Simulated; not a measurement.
# Run report: YSb, GW calculation

- system: YSb (F-43m, 2 atoms in the cell)
- method: DFT, PBE, plane waves, PAW, no spin polarisation

The structure was built on a prototype by a generator. The geometry comes from this level: r2SCAN. It belongs to a series of runs on one base structure; here: G0W0 settings.

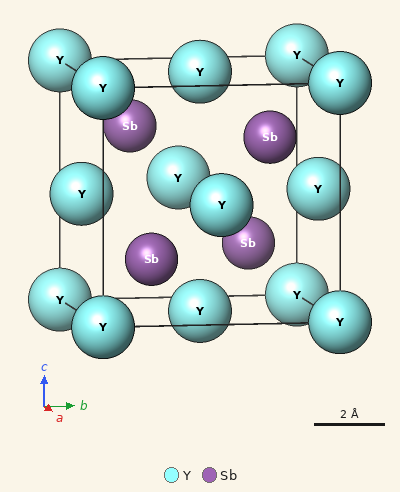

Fig. 1: The input geometry (spheres-only view of the cell 4 times as large as that of the calculation, set on its symmetry axes, seen slightly off an axis).

### Results in brief

- outcome: converged
- space group (tolerance 0.01 Å): F-43m (216)
- electrons treated: 26
- free energy: −10334.0842 eV
- Fermi energy: 5.273 eV
- gap on the k-point mesh: 1.44 eV
- quasiparticle gap on the mesh: 1.89 eV
- hardware: 4 threads of Arm Neoverse V1, 24 GiB of memory available, shared host
- wall time: 1.1 s (CPU time 3.4 s)
- peak memory: 0.33 GiB

### Remarks

Settings chosen away from the usual ones: G0W0 settings. The GW levels are not extrapolated in basis or mesh. The k-point mesh is coarse for a cell of this size, so the results may not be converged.

### Input
```yaml
crystal:
  lattice:
    - [0.0, 3.4682596704, 3.4682596704]
    - [3.4682596704, 0.0, 3.4682596704]
    - [3.4682596704, 3.4682596704, 0.0]
  atoms:
    - { symbol: "Y", position: [0.0, 0.0, 0.0] }
    - { symbol: Sb, position: [0.25, 0.25, 0.25] }
kpoints:
  mp_grid: { grid: [2, 2, 2] }
hamiltonian:
  xc: pbe
scf:
  occupations: { method: fixed }
gw:
  n_empty_bands: 60
  ecut_chi: 80
  qp_bands: [v1, c1]
  qp_kpoints: band_edges
  screening: { model: godby_needs }
```

Command:
```bash
dft run input.yaml --threads 4 --pin off --max-ram 3686MiB --backend cpu --events-out ev --progress --plain --runs-dir out
```

### What the program printed
```
Engine: dft, aarch64-unknown-linux-gnu
Pseudopotentials: kind: paw
Pseudopotential: Y, paw, valence charge 11, recommended cutoff 420 eV (normal), Y.paw
Pseudopotential: Sb, paw, valence charge 15, recommended cutoff 420 eV (normal), Sb.paw
Functional definition: PBE
  parameter kappa = 0.804
  parameter beta = 0.06672455060314922
  exchange = pbe_x(kappa = kappa, mu = beta*pi^2/3)
  correlation = pbe_c(beta = beta)
Crystal: 2 atoms, lattice volume = 83.438 Å³
Basis set: ecut = 420 eV, 1639 PW (Γ)
Bands: 17, of which v1, the nominal top of the filled ones, is band 13 counted from 1 (12 counted from 0)
Symmetry: 24 space group operations
Space group: F-43m (ITA 216), of the structure as read, at distance tolerance 4.4e-5 Å
k-points: 3 of 8
Non-local potential: Y, projectors of the file, l = 0: 3, l = 1: 2, l = 2: 2, l = 3: 1
Non-local potential: Sb, projectors of the file, l = 0: 2, l = 1: 2, l = 2: 2, l = 3: 2
PAW form: soft (Blöchl's): semilocal exchange-correlation on the pseudo side does not see the compensation charge
PAW one-centre angular grid: Y, 590 points (default); XC on 64 Gauss nodes
PAW one-centre angular grid: Sb, 590 points (default); XC on 64 Gauss nodes
Initial density: superposition of atomic densities (neutral atoms: chi_scale 0, normalization atom), corrected by the library's trained network
Initial wavefunctions: pseudopotential atomic-orbital guess
Functional: x = pbe(κ = 0.804, μ = 0.2195149727645171), c = pbe(β = 0.06672455060314922)
SCF iter   1: F=—  HF=-10334.087712 eV  |F-HF|=—  |Δ(HF+E_count)|=         —  Δρ=3.53e-3  dr2=2.16e-2  ethr=1.77e-3  ⟨swp⟩=5.0  Hψ=226  notcnv=0  defer=3
preconditioner: auto → none  [insulator: Δε(μ)=1.464 eV  Ē_g=5.498 eV  n_scr=14 (ndim 8)  ℏωp=11.5 eV  f_vac=0.053  ε∞_Penn≈5.4]
SCF iter   2: F=—  HF=-10334.083742 eV  |F-HF|=—  |Δ(HF+E_count)|=   3.97e-3  Δρ=1.68e-3  dr2=2.69e-3  ethr=8.31e-5  ⟨swp⟩=2.3  Hψ=118  notcnv=0  defer=4
SCF iter   3: F=—  HF=-10334.084021 eV  |F-HF|=—  |Δ(HF+E_count)|=   2.79e-4  Δρ=7.40e-4  dr2=7.19e-4  ethr=1.04e-5  ⟨swp⟩=2.7  Hψ=99  notcnv=0  defer=5
SCF iter   4: F=—  HF=-10334.084173 eV  |F-HF|=—  |Δ(HF+E_count)|=   1.53e-4  Δρ=2.18e-4  dr2=3.01e-5  ethr=2.77e-6  ⟨swp⟩=2.0  Hψ=70  notcnv=0  defer=5
SCF iter   5: F=—  HF=-10334.084204 eV  |F-HF|=—  |Δ(HF+E_count)|=   3.07e-5  Δρ=6.73e-5  dr2=3.11e-6  ethr=1.16e-7  ⟨swp⟩=2.0  Hψ=61  notcnv=0  defer=2
SCF iter   6: F=-10334.084210 eV  HF=-10334.084210 eV  |F-HF|=4.87e-8  |Δ(HF+E_count)|=   5.64e-6  Δρ=8.14e-6  dr2=3.56e-8  ethr=3.85e-10  ⟨swp⟩=5.0  Hψ=224  notcnv=0
SCF 1 converged in 6 iterations: F = -10334.084210 eV  dr2 = 3.56e-8
  greatest PAW one-centre occupation: 0.995 electrons in one spin orbital (limit 2), on the Sb atom at site 1 (counted from 0), in its partial waves of l = 2
NSCF: frozen V_eff on 3 k-points
G₀W₀ screening: q 1/3
G₀W₀ screening: q 2/3
G₀W₀ screening: q 3/3
G₀W₀ self-energy: k 1/3
G₀W₀ self-energy: k 2/3
G₀W₀ self-energy: k 3/3
NSCF: frozen V_eff on 1 k-points
NSCF: frozen V_eff on 1 k-points
SCF converged after 6 iterations
Free energy (F): -10334.084210 eV
Harris-Foulkes:  -10334.084210 eV  (|F-HF|=4.87e-8)
Internal energy: -10334.084210 eV  (E = F + TS)
E sigma→0 (E₀):  -10334.084210 eV
Fermi energy:    5.273382 eV
--- Per-component energies (eV) ---
  E_band       = -365.900853
  E_kinetic    = 513.309139
  E_local      = -2804.232275  (includes V_loc(G=0)·N_el)
  E_nonlocal   = 413.372167
  E_hartree    = 1179.142763
  E_xc         = -311.689223
  E_vxc        = -295.217294  (∫ρ·V_xc dr)
  E_paw        = -7402.723466  (= ΣΔE_a)
  E_vpaw       = -551.423215  (= ΣTr[D̂ρ^β])
  E_aug_tail   = 0.000001  (compensation charges beyond the density's cutoff)
  E_ewald      = -1921.263317
  E_smearing   = -0.000000  (= −TS)
  E_closure    = -0.000000  (closes the sum)
  Σ components = -10334.084210   (vs F -10334.084210, Δ=0.00e0)
--- Band table (eV) ---
  k-point 0: bands = ["-37.0312", "-21.3301", "-21.3301", "-21.3301", "-21.3056", "-21.3056", "-16.9986", "-16.9986", "-16.9986", "-2.6151", "4.7529", "4.7529", "4.7529", "8.0299", "8.0299", "8.1020", "11.4276"]
  k-point 1: bands = ["-37.0305", "-21.3278", "-21.3278", "-21.3208", "-21.3056", "-21.3056", "-17.0423", "-17.0059", "-17.0059", "-2.0686", "3.5803", "4.9779", "4.9779", "8.0717", "8.2731", "8.2731", "9.6197"]
  k-point 2: bands = ["-37.0302", "-21.3255", "-21.3255", "-21.3205", "-21.3067", "-21.3049", "-17.0424", "-17.0155", "-17.0155", "-1.8819", "3.4220", "5.2734", "5.2734", "6.7137", "7.9255", "8.6360", "8.7908"]
--- G₀W₀: ω_p = 20.7282 eV, 8 q-points, 60 empty bands' worth ---
  eigenvalues of the whole cell's RPA ε∞ on this k-mesh (on a slab, of 1 + 4πα/V) = 9.7914, 9.7914, 9.7914; static W/v taken at q = 0 is 0.102130
  GN-PPA: 59978/142573 pairs with Re ω̃² < 0 across q-mesh
  bands read: the sum over 73 bands ends inside a degenerate multiplet in 1 slot, whose members it reads at an even weight; the widest, k=0: bands 73 to 75 (counted from 1) at 1/3 each
  gw.qp_kpoints: band_edges: 3 of 3 stored k-points solved, in 1 pass; an edge of the gap read off the rows below is read off those points alone
    ik  band        ε_KS         Σx   Σc(E_QP)       V_xc       Z   E_QP_lin       E_QP  E_QP is
     0    13      4.7529   -14.5949     1.8305   -12.5096  0.7572     4.4975     4.4981  root
     0    14      8.0299    -7.4659    -4.9658   -13.1185  0.7524     8.7231     8.7166  root
     1    13      4.9779   -14.5157     1.7689   -12.4941  0.7597     4.7247     4.7252  root
     1    14      8.0717    -7.1794    -4.5283   -12.2289  0.7610     8.5962     8.5929  root
     2    13      5.2734   -14.7471     2.0118   -12.3975  0.7641     4.9346     4.9357  root
     2    14      6.7137    -5.0741    -3.9478    -9.1324  0.7764     6.8244     6.8242  root
```

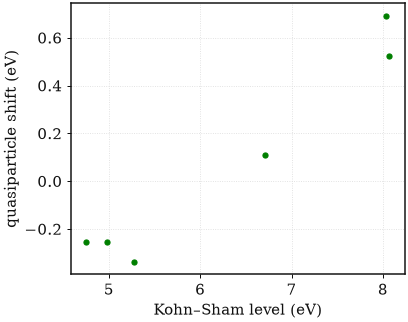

Fig. 2: Quasiparticle corrections (linearised) against the Kohn–Sham levels, for the bands and k-points computed. On this mesh the gap goes from 1.44 to 1.89 eV.
